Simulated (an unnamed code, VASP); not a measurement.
# Cross-check of BN between VASP and the unnamed code

Wanted: the spread between two codes on one cell, functional and k mesh.

Method: plane waves, with VASP 6.6.1 beside it; band structure at PBE and single point at PBE, in the unnamed code.

### 1. The structure

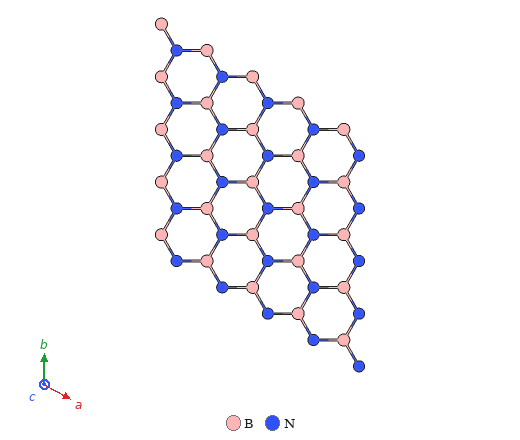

The cell as given, from above (boron pink, nitrogen blue). 5×5×1 cells are drawn.

The cell holds 2 atoms: 1 B and 1 N. Cell: a = 2.379 Å, b = 2.379 Å, c = 8.000 Å, α = 90.0°, β = 90.0°, γ = 120.0°. Vacuum lies along c.

### 2. The unnamed code: band structure, PBE

The unnamed code runs on its default PAW (the set named soft_2) files.

The same path points are solved in both programs, so levels can be compared one by one.

Input file input.yaml:

```yaml
crystal:
  lattice:
    - [2.3793424431, 0.0, 0.0]
    - [-1.1896712215, 2.060571, 0.0]
    - [0.0, 0.0, 8.0]
  atoms:
    - { symbol: B, position: [0.3333333333, 0.6666666667, 0.4999598677] }
    - { symbol: "N", position: [0.6666666667, 0.3333333333, 0.5000401323] }
hamiltonian:
  xc: pbe
  pseudopotentials: { kind: paw }
kpoints:
  mp_grid: { grid: [9, 9, 1] }
  band_path:
    path:
      - [0.0, 0.0, 0.0]
      - [0.13636, 0.0, 0.0]
      - [0.31818, 0.0, 0.0]
      - [0.5, 0.0, 0.0]
      - [0.4697, 0.06061, 0.0]
      - [0.40909, 0.18182, 0.0]
      - [0.34848, 0.30303, 0.0]
      - [0.30303, 0.30303, 0.0]
      - [0.18182, 0.18182, 0.0]
      - [0.06061, 0.06061, 0.0]
      - [0.0, 0.0, 0.0]
      - [0.0, 0.0, 0.18182]
      - [0.0, 0.0, 0.36364]
      - [0.0, 0.0, 0.5]
      - [0.13636, 0.0, 0.5]
      - [0.31818, 0.0, 0.5]
      - [0.5, 0.0, 0.5]
      - [0.4697, 0.06061, 0.5]
      - [0.40909, 0.18182, 0.5]
      - [0.34848, 0.30303, 0.5]
      - [0.30303, 0.30303, 0.5]
      - [0.18182, 0.18182, 0.5]
      - [0.06061, 0.06061, 0.5]
      - [0.5, 0.0, 0.5]
      - [0.5, 0.0, 0.31818]
      - [0.5, 0.0, 0.13636]
      - [0.5, 0.0, 0.0]
      - [0.33333, 0.33333, 0.13636]
      - [0.33333, 0.33333, 0.18182]
      - [0.33333, 0.33333, 0.31818]
      - [0.33333, 0.33333, 0.5]
    npoints: 1
scf:
  occupations: { method: gaussian, width: 0.01 }
  n_extra_bands: 7
output:
  forces: true
  eigenvalues: true
  write_density: true
  write_potential: true
  elf: true
  volumetric_format: npy
```

Run with:

```console
dft run input.yaml --threads 2 --pin off --max-ram 4608MiB --backend cpu --events-out ev --progress --plain --runs-dir out
```

Numbers of over 12 decimals in the logs are rounded to 6 here.

What it wrote:

```text
scf.n_extra_bands = 7 over 4 filled bands (N_el = 8.0): the run solves 11 bands
Engine: dft, aarch64-unknown-linux-gnu
Pseudopotentials: kind: paw
Pseudopotential: B, paw, valence charge 3, recommended cutoff 420 eV (normal), B.paw
Pseudopotential: N, paw, valence charge 5, recommended cutoff 420 eV (normal), N.paw
Functional definition: PBE
  parameter kappa = 0.804
  parameter beta = 0.066725
  exchange = pbe_x(kappa = kappa, mu = beta*pi^2/3)
  correlation = pbe_c(beta = beta)
Crystal: 2 atoms, lattice volume = 39.222 Å³
Basis set: ecut = 420 eV, 723 PW (Γ), exchange–correlation on 32×32×108 points (8 copies of the dense FFT grid, shifted against one another)
Bands: 11, of which v1, the nominal top of the filled ones, is band 4 counted from 1 (3 counted from 0)
Symmetry: 6 space group operations
Space group: P3m1 (ITA 156), of the structure as read, at distance tolerance 3.4e-5 Å
k-points: 12 of 81 (time reversal used)
Non-local potential: B, projectors of the file, l = 0: 2, l = 1: 2, l = 2: 1
Non-local potential: N, projectors of the file, l = 0: 2, l = 1: 2, l = 2: 1
PAW form: soft (Blöchl's): semilocal exchange-correlation on the pseudo side does not see the compensation charge
PAW one-centre angular grid: B, 110 points (default); XC on 64 Gauss nodes
PAW one-centre angular grid: N, 110 points (default); XC on 64 Gauss nodes
Initial density: superposition of atomic densities (neutral atoms: chi_scale 0, normalization atom), corrected by the library's trained network
Initial wavefunctions: pseudopotential atomic-orbital guess
Functional: x = pbe(κ = 0.804, μ = 0.219515), c = pbe(β = 0.066725)
SCF iter   1: F=—  HF=-542.038382 eV  |F-HF|=—  |Δ(HF+E_count)|=         —  Δρ=1.89e-3  dr2=1.07e-3  ethr=1.77e-3  ⟨swp⟩=6.2  Hψ=875  notcnv=0
preconditioner: auto → none  [insulator: Δε(μ)=4.277 eV  Ē_g=20.276 eV  σ=0.010 eV  W_gap=1.00  n_scr=4 (ndim 8)  ℏωp=16.8 eV  f_vac=0.553  D(μ)=0.00/eV (n_scr^D=0)  ε∞_Penn≈1.7]
SCF iter   2: F=—  HF=-542.039518 eV  |F-HF|=—  |Δ(HF+E_count)|=   1.14e-3  Δρ=9.22e-4  dr2=2.41e-4  ethr=1.34e-5  ⟨swp⟩=2.3  Hψ=304  notcnv=0  defer=23
SCF iter   3: F=—  HF=-542.039854 eV  |F-HF|=—  |Δ(HF+E_count)|=   3.36e-4  Δρ=8.82e-5  dr2=1.63e-6  ethr=3.02e-6  ⟨swp⟩=3.6  Hψ=258  notcnv=0  defer=23
SCF iter   4: F=—  HF=-542.039828 eV  |F-HF|=—  |Δ(HF+E_count)|=   2.63e-5  Δρ=3.96e-5  dr2=4.62e-7  ethr=2.04e-8  ⟨swp⟩=3.1  Hψ=240  notcnv=0  defer=23
iter 5 did not close the SCF: its close was put off for the readings that it lacked (scf_convergence_deferred on its scf_iter line)
SCF iter   5: F=-542.039828 eV  HF=-542.039828 eV  |F-HF|=1.32e-8  |Δ(HF+E_count)|=   3.64e-8  Δρ=8.11e-6  dr2=1.07e-8  ethr=5.78e-9  ⟨swp⟩=2.3  Hψ=191  notcnv=0  defer=23
SCF iter   6: F=-542.039828 eV  HF=-542.039828 eV  |F-HF|=8.34e-10  |Δ(HF+E_count)|=   1.52e-8  Δρ=1.48e-6  dr2=3.66e-10  ethr=1.34e-10  ⟨swp⟩=10.2  Hψ=771  notcnv=0
SCF 1 converged in 6 iterations: F = -542.039828 eV  dr2 = 3.66e-10
  greatest PAW one-centre occupation: 0.817 electrons in one spin orbital (limit 2), on the N atom at site 1 (counted from 0), in its partial waves of l = 0
NSCF: frozen V_eff on 31 k-points
WARN: The output density's exchange-correlation potential varies sharply where the density is thin. Do not read a vacuum level from v_tot or v_xc, or from such a field of the output density. On a cell that repeats whose density bears no net charge and no dipole along the vacuum's axis use v_es (v_loc + v_h of the components); under efield.dipole_correction with no amplitude use v_es + v_field, which holds any externa [...]
SCF converged after 6 iterations
Free energy (F): -542.039828 eV
Harris-Foulkes:  -542.039828 eV  (|F-HF|=8.34e-10)
Internal energy: -542.039828 eV  (E = F + TS)
E sigma→0 (E₀):  -542.039828 eV
Fermi energy:    1.215415 eV
--- Per-component energies (eV) ---
  E_band       = -67.215072
  E_kinetic    = 191.459673
  E_local      = -1232.825043  (includes V_loc(G=0)·N_el)
  E_nonlocal   = 59.799552
  E_hartree    = 527.541850
  E_xc         = -94.066724
  E_vxc        = -116.781479  (∫ρ·V_xc dr)
  E_paw        = -207.822606  (= ΣΔE_a)
  E_vpaw       = -23.951733  (= ΣTr[D̂ρ^β])
  E_aug_tail   = 0.000106  (compensation charges beyond the density's cutoff)
  E_ewald      = 213.873366
  E_smearing   = -0.000000  (= −TS)
  E_closure    = -0.000000  (closes the sum)
  Σ components = -542.039828   (vs F -542.039828, Δ=0.00e0)
--- Forces (eV/Å), atoms counted from 1 ---
  atom   1  B     -0.00000000    -0.00000000     0.00793173
  atom   2  N     -0.00000000     0.00000000    -0.00791242
  max |Σ_I F_I| component: 1.93e-5 eV/Å
--- Band table (eV; the first three rows and the last of 12) ---
  k-point 0: bands = [-19.4864, -6.9751, -2.0139, -2.0139, 3.3089, 5.9907, 7.7394, 12.0706, ... 3 higher]
  k-point 1: bands = [-19.2229, -6.6131, -3.0432, -2.5309, 3.7478, 6.3681, 8.1712, 11.9670, ... 3 higher]
  k-point 2: bands = [-18.4561, -5.5559, -5.4249, -3.6202, 5.0301, 7.3525, 9.3511, 10.9037, ... 3 higher]
  k-point 11: bands = [-15.2062, -9.7119, -8.2018, -0.8780, 4.2019, 12.0144, 13.6311, 14.5303, ... 3 higher]
```

It took 1.4 s on 2 threads of Arm Neoverse N1, shared host; peak memory 0.25 GiB.

In the SCF lines HF is the Harris–Foulkes energy and dr2 the Hartree energy of the density residual, in eV; the loop may stop once dr2 is under the threshold and the program's other checks hold. Hψ counts applications of the Hamiltonian.

### 3. VASP: band structure, PBE

The same cell, functional, mesh and smearing now go to VASP, with its own data sets and cutoff.

Lines of VASP's logs that name or quote its potential files are left out.

Input file INCAR:

```
SYSTEM = BN
PREC = Accurate
ENCUT = 450
EDIFF = 1E-08
NELM = 100
ISMEAR = 0
SIGMA = 0.01
LREAL = .FALSE.
ALGO = Normal
GGA = PE
NBANDS = 10
LORBIT = 11
LWAVE = .TRUE.
LCHARG = .FALSE.
KPAR = 8
```

Input file POSCAR:

```
BN
1.0
    2.3793424431      0.0000000000      0.0000000000
   -1.1896712215      2.0605710000      0.0000000000
    0.0000000000      0.0000000000      8.0000000000
B N
1 1
Direct
    0.3333333333      0.6666666667      0.4999598677
    0.6666666667      0.3333333333      0.5000401323
```

Input file KPOINTS:

```
Automatic mesh
0
Gamma
9 9 1
0 0 0
```

Input file KPOINTS_OPT:

```
Line mode
12
Line-mode
Reciprocal
  0.00000000   0.00000000   0.00000000 GAMMA
  0.50000000   0.00000000   0.00000000 M

  0.50000000   0.00000000   0.00000000 M
  0.33333333   0.33333333   0.00000000 K

  0.33333333   0.33333333   0.00000000 K
  0.00000000   0.00000000   0.00000000 GAMMA

  0.00000000   0.00000000   0.00000000 GAMMA
  0.00000000   0.00000000   0.50000000 A

  0.00000000   0.00000000   0.50000000 A
  0.50000000   0.00000000   0.50000000 L

  0.50000000   0.00000000   0.50000000 L
  0.33333333   0.33333333   0.50000000 H

  0.33333333   0.33333333   0.50000000 H
  0.00000000   0.00000000   0.50000000 A

  0.50000000   0.00000000   0.50000000 L
  0.50000000   0.00000000   0.00000000 M

  0.33333333   0.33333333   0.00000000 K
  0.33333333   0.33333333   0.50000000 H
```

The projector-augmented-wave data sets are B_GW and N_GW (PBE family, release 64).

Run with:

```console
mpirun -np 8 vasp_std
```

What it wrote:

```text
[banner, memory and clock lines left out]
running    8 mpi-ranks, on    1 nodes
 distrk:  each k-point on    1 cores,    8 groups
 distr:  one band on    1 cores,    1 groups

 POSCAR found type information on POSCAR B N
 POSCAR found :  2 types and       2 ions
|                                                                             |
|           W    W    AA    RRRRR   N    N  II  N    N   GGGG   !!!           |
|           W    W   A  A   R    R  NN   N  II  NN   N  G    G  !!!           |
|           W    W  A    A  R    R  N N  N  II  N N  N  G       !!!           |
|           W WW W  AAAAAA  RRRRR   N  N N  II  N  N N  G  GGG   !            |
|           WW  WW  A    A  R   R   N   NN  II  N   NN  G    G                |
|           W    W  A    A  R    R  N    N  II  N    N   GGGG   !!!           |
|                                                                             |
|     For optimal performance we recommend to set                             |
|       NCORE = 2 up to number-of-cores-per-socket                            |
|     NCORE specifies how many cores store one orbital (NPAR=cpu/NCORE).      |
|     This setting can greatly improve the performance of VASP for DFT.       |
|     The default, NCORE=1 might be grossly inefficient on modern             |
|     multi-core architectures or massively parallel machines. Do your        |
|     Unfortunately you need to use the default for GW and RPA                |
|     calculations (for HF NCORE is supported but not extensively tested      |
|     yet).                                                                   |
|                                                                             |

 LDA part: xc-table for (Slater+PW92), standard interpolation
 POSCAR, INCAR and KPOINTS ok, starting setup
 FFT: planning ... GRIDC
 FFT: planning ... GRID_SOFT
 FFT: planning ... GRID
 WAVECAR not read
 entering main loop
       N       E                     dE             d eps       ncg     rms          rms(c)
DAV:   1     0.375057017121E+02    0.37506E+02   -0.38087E+03   256   0.588E+02
DAV:   2    -0.176508109266E+02   -0.55157E+02   -0.51171E+02   304   0.192E+02
DAV:   3    -0.197812107146E+02   -0.21304E+01   -0.21244E+01   364   0.402E+01
DAV:   4    -0.197875117658E+02   -0.63011E-02   -0.62998E-02   308   0.222E+00
DAV:   5    -0.197875643996E+02   -0.52634E-04   -0.52632E-04   364   0.211E-01    0.836E+00
DAV:   6    -0.176978404904E+02    0.20897E+01   -0.55059E+00   354   0.198E+01    0.308E+00
DAV:   7    -0.173431113824E+02    0.35473E+00   -0.49926E-01   362   0.551E+00    0.153E+00
DAV:   8    -0.172269620428E+02    0.11615E+00   -0.22577E-01   356   0.389E+00    0.287E-01
DAV:   9    -0.172147358109E+02    0.12226E-01   -0.24889E-02   342   0.105E+00    0.210E-01
DAV:  10    -0.172151033334E+02   -0.36752E-03   -0.53201E-03   274   0.714E-01    0.935E-02
DAV:  11    -0.172176688585E+02   -0.25655E-02   -0.15925E-03   288   0.238E-01    0.357E-02
DAV:  12    -0.172183421338E+02   -0.67328E-03   -0.21800E-04   290   0.148E-01    0.241E-02
DAV:  13    -0.172184532771E+02   -0.11114E-03   -0.21882E-05   296   0.539E-02    0.326E-03
DAV:  14    -0.172184607115E+02   -0.74343E-05   -0.15662E-06   314   0.942E-03    0.127E-03
DAV:  15    -0.172184623396E+02   -0.16281E-05   -0.29384E-07   292   0.353E-03    0.175E-04
DAV:  16    -0.172184623787E+02   -0.39100E-07   -0.96512E-09   336   0.921E-04    0.154E-04
DAV:  17    -0.172184623872E+02   -0.85318E-08   -0.18032E-09   296   0.456E-04
   1 F= -.17218462E+02 E0= -.17218462E+02  d E =-.219107E-17
 Start KPOINTS_OPT (optional k-point list driver)
k-point batch [1-12\108]
       N       E                     dE             ncg
DAV:   1    -0.265827754845E+03   -0.22862E+04      240
DAV:   2    -0.855520578400E+03   -0.58969E+03      350
DAV:   3    -0.891383916834E+03   -0.35863E+02      302
DAV:   4    -0.891651501566E+03   -0.26758E+00      360
DAV:   5    -0.891654080385E+03   -0.25788E-02      308
DAV:   6    -0.891654103254E+03   -0.22869E-04      376
DAV:   7    -0.891654103281E+03   -0.27019E-07      326
DAV:   8    -0.891654103281E+03    0.60061E-09      370
[...]
k-point batch [97-108\108]
       N       E                     dE             ncg
DAV:   1    -0.239152085529E+03   -0.52355E+04      240
DAV:   2    -0.897365316443E+03   -0.65821E+03      320
DAV:   3    -0.923617994209E+03   -0.26253E+02      408
DAV:   4    -0.923679986207E+03   -0.61992E-01      374
DAV:   5    -0.923680033426E+03   -0.47219E-04      398
DAV:   6    -0.923680033533E+03   -0.10712E-06      408
DAV:   7    -0.923680033532E+03    0.43201E-09      390
 writing wavefunctions
```

From OUTCAR (step 3):

```text
ion  position               nearest neighbor table
   1  0.333  0.667  0.500-   2 1.37   2 1.37   2 1.37
   2  0.667  0.333  0.500-   1 1.37   1 1.37   1 1.37

  LATTYP: Found a hexagonal cell.
 ALAT       =     2.3793424431
 C/A-ratio  =     3.3622734816

 Subroutine GETGRP returns: Found  6 space group operations
 (whereof  6 operations were pure point group operations)

The static configuration has the point symmetry C_3v.

 Found     12 irreducible k-points:

   k-points           NKPTS =     12   k-points in BZ     NKDIM =     12   number of bands    NBANDS=     10

   dimension x,y,z NGX =    16 NGY =   16 NGZ =   56
   dimension x,y,z NGXF=    32 NGYF=   32 NGZF=  112

   ENCUT  =  450.0 eV  33.07 Ry    5.75 a.u.   4.12  4.12 13.84*2*pi/ulx,y,z

   NELECT =       8.0000    total number of electrons

 k-points in reciprocal lattice and weights: Automatic mesh
   0.00000000  0.00000000  0.00000000       0.012
   0.11111111 -0.00000000  0.00000000       0.074
   0.22222222 -0.00000000  0.00000000       0.074
   0.33333333  0.00000000  0.00000000       0.074
   0.44444444 -0.00000000  0.00000000       0.074
   0.11111111  0.11111111  0.00000000       0.074
   0.22222222  0.11111111  0.00000000       0.148
   0.33333333  0.11111111  0.00000000       0.148
   0.44444444  0.11111111  0.00000000       0.074
   0.22222222  0.22222222  0.00000000       0.074
   0.33333333  0.22222222  0.00000000       0.148
   0.33333333  0.33333333  0.00000000       0.025

 average (electrostatic) potential at core
       1 -32.6221       2 -67.8625

 E-fermi :  -1.9423

 k-point     1 :       0.0000    0.0000    0.0000
  band No.  band energies     occupation
      1     -20.6191      2.00000
      2      -8.0942      2.00000
      3      -3.1253      2.00000
      4      -3.1253      2.00000
      5       2.1871      0.00000
      6       4.8711      0.00000
      7       6.6182      0.00000
      8      10.9407      0.00000
      9      10.9407      0.00000
    ...

 k-point     2 :       0.1111   -0.0000    0.0000
  band No.  band energies     occupation
      1     -20.3547      2.00000
      2      -7.7315      2.00000
      3      -4.1567      2.00000
      4      -3.6427      2.00000
      5       2.6261      0.00000
      6       5.2484      0.00000
      7       7.0500      0.00000
      8      10.8402      0.00000
      9      11.5945      0.00000
    ...

 k-point     3 :       0.2222   -0.0000    0.0000
  band No.  band energies     occupation
      1     -19.5866      2.00000
      2      -6.6748      2.00000
      3      -6.5445      2.00000
      4      -4.7337      2.00000
      5       3.9086      0.00000
      6       6.2323      0.00000
      7       8.2304      0.00000
      8       9.8111      0.00000
      9      10.7050      0.00000
    ...

  Total        7.0115923      7.0115923     -0.3054402      0.0000000      0.0000000     -0.0000000
  in kB      286.4129914    286.4129913    -12.4767744      0.0000000      0.0000000     -0.0000000
  external PRESSURE =     186.7830694 kB  Pullay stress =       0.0000000 kB

  energy-cutoff  :      450.00
  volume of cell :       39.22
      direct lattice vectors                 reciprocal lattice vectors
     2.379342443  0.000000000  0.000000000     0.420284185  0.242651187  0.000000000
    -1.189671222  2.060571000  0.000000000     0.000000000  0.485302375  0.000000000
     0.000000000  0.000000000  8.000000000     0.000000000  0.000000000  0.125000000

 POSITION                                       TOTAL-FORCE (eV/Angst)
 -----------------------------------------------------------------------------------
     -0.00000      1.37371      3.99968         0.000000     -0.000000      0.008101
      1.18967      0.68686      4.00032        -0.000000      0.000000     -0.008101
 -----------------------------------------------------------------------------------
    total drift:                               -0.000002      0.000001     -0.000023

  FREE ENERGIE OF THE ION-ELECTRON SYSTEM (eV)
  ---------------------------------------------------
  free  energy   TOTEN  =       -17.2184623872 eV

  energy  without entropy=      -17.2184623872  energy(sigma->0) =      -17.21846239

 total charge
# of ion       s       p       d       tot
------------------------------------------
    1        0.772   1.522   0.000   2.294
    2        1.211   2.859   0.000   4.070
--------------------------------------------------
tot          1.983   4.381   0.000   6.364

[... 3 further parts left out ...]
```

[end of part 1 of 2]

[Lines on the potential files, build, host, timing and source positions are cut from VASP's logs without a mark.]

[Logs are printed without paths, hosts, clocks, repeated set-up lines and the standing remarks that a program may print on its own settings, such as how far it seeks lower states.]

[Hosts, paths, dates, database ids (printed as entryN), source tags and the programs' standing remarks are cut or masked in the printed files.]
